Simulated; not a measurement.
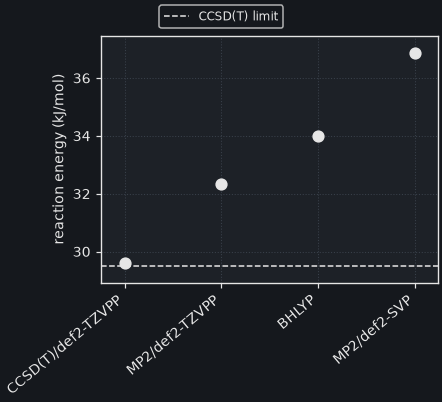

Electronic reaction energy of CH₃BF₂O (OB(F)CF) + BH₃O (BO) → B₂H₃O₂F (OBB(O)F) + CH₃F (CF) (SMILES in brackets) at several levels (functionals in def2-TZVPP unless a basis is named), isolated molecules at PBE0-D4 triple-zeta geometries, minima by their frequencies, no zero-point or thermal terms. The line is frozen-core CCSD(T) at the basis limit (MP2 extrapolated from triple and quadruple zeta, plus CCSD(T) less MP2 in a smaller set). The distance of CCSD(T)/def2-TZVPP, MP2/def2-TZVPP and MP2/def2-SVP to the limit includes basis error.

> What do zero-point energy and temperature add?

Zero-point change 4.7 kJ/mol; at 298.15 K and 1 bar the CCSD(T) limit plus thermal terms gives an enthalpy of reaction of 34.9 and a free energy of 34.6 kJ/mol (harmonic PBE0-D4 modes, ideal gas).

> Which level comes closest to the line (CCSD(T) limit), and which misses most?

Closest CCSD(T)/def2-TZVPP (29.6 kJ/mol), against 29.5 kJ/mol; farthest MP2/def2-SVP (36.9 kJ/mol).

Known limits of this run: one conformer of each flexible molecule.
